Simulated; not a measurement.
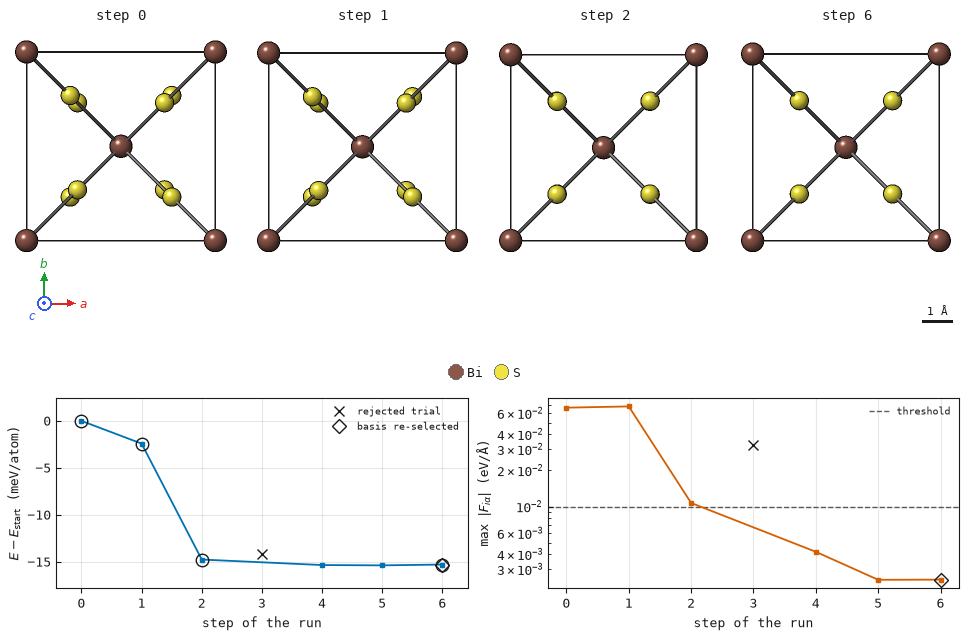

Frames of a relaxation of a crystal of BiS4 (a generated structure, set up in I-43m), marked on the history of the run. A ball-and-stick model of the conventional cell (2 times the calculation's cell), seen along the c axis. Lengths and directions refer to the drawn axes.

These are results of DFT PBE, scalar-relativistic, plane waves, PAW, not measurements.

Input file:
```yaml
crystal:
  lattice:
    - [-3.2222725598, 3.2222725598, 3.2222725598]
    - [3.2222725598, -3.2222725598, 3.2222725598]
    - [3.2222725598, 3.2222725598, -3.2222725598]
  atoms:
    - { symbol: Bi, position: [0.0, 0.0, 0.0] }
    - { symbol: S, position: [0.0, 0.0, 0.5384820652] }
    - { symbol: S, position: [0.5384820652, 0.0, 0.0] }
    - { symbol: S, position: [0.0, 0.5384820652, 0.0] }
    - { symbol: S, position: [0.4615179348, 0.4615179348, 0.4615179348] }
basis:
  ecutwfc: 420
kpoints:
  mp_grid: { grid: [8, 8, 8] }
hamiltonian:
  xc: pbe
scf:
  occupations: { method: gaussian, width: 0.1 }
output:
  forces: true
  stress: true
  eigenvalues: true
relax:
  adjacent_minimum: "off"
  f_tol: 0.01
  max_steps: 80
  cell: { stress_tol: 0.05 }
```

Run as
```bash
dft run input.yaml --threads 1 --pin off --max-ram 2560MiB --backend cpu --events-out ev --progress --plain --runs-dir out
```

What happens along the run?

Answer. The largest moves relative to the cell, 0.21 Å, are those of S2, S3, S4 and S5. S5 goes along [1 1 1]. Bi stays in place. Cell: a = b = c 6.445 → 6.375 Å (−1.1 %). Volume −3.2 %. Among the contacts that change: Bi1–S2 3.005 → 2.762 Å, Bi1–S2 (another image) 2.576 → 2.758 Å. The space group (tolerance 0.01 Å) goes from I-43m (No. 217) to Im-3m (No. 229). Over 4 accepted moves (6 points after the start) the energy falls by 15.3 meV per atom. Largest force component: 0.067 eV/Å at the start, 0.0025 eV/Å at the end. The pressure goes from −0.11 to 0.00 GPa. The line search rejected the trial step at point 3 of the run, counted from 0. The SCF was repeated once at an unchanged geometry on a basis and grid sized afresh for the cell, which shifted the energy by 0.1 meV per atom at most. Cost: 70 s on 1 thread of Arm Neoverse V1 (shared host), peak memory 0.39 GiB. Energy changes below include the shifts from bases selected anew. From step 0 to 1: S atoms move most (0.03 Å), volume −1.5 %, energy −2.4 meV per atom. From step 1 to 2: S atoms move most (0.19 Å), volume −2.9 %, energy −12.3 meV per atom. From step 2 to 6: volume +1.2 %, energy −0.5 meV per atom.

```
step  E − E(0), meV/atom  largest force component, eV/Å  pressure, GPa  volume, Å³/atom                      note
   0                0.00                         0.0667          -0.11           26.766                          
   1               -2.42                         0.0683           0.23           26.353                          
   2              -14.76                         0.0107           0.61           25.590                          
   3              -14.20                         0.0325          -0.47           26.174                  rejected
   4              -15.34                         0.0042          -0.11           25.960                          
   5              -15.37                         0.0025           0.00           25.902                          
   6              -15.29                         0.0025           0.00           25.902  same geometry, new basis
```
